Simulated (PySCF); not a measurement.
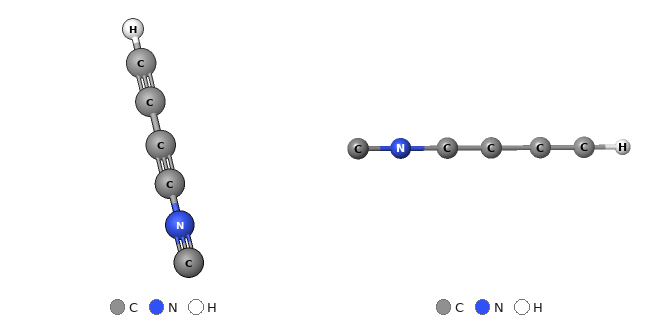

Two views of one molecule.

The computed structure is the end point of a PBE0-D3(BJ)/def2-SVP optimisation. No frequency run is at hand to confirm it as a minimum.

Description:

The molecule is C5HN. SMILES: `[C-]#[N+]C#CC#C`. It has no ring. Among its groups: alkyne. This geometry has C∞v symmetry. All atoms lie on one line. Coordination: 1 N linear; 4 C linear.

Run time: the PBE0-D3(BJ)/def2-SVP geometry optimisation behind this (7 atoms in its input) took 6.5 s of wall time on one thread (processor not recorded).
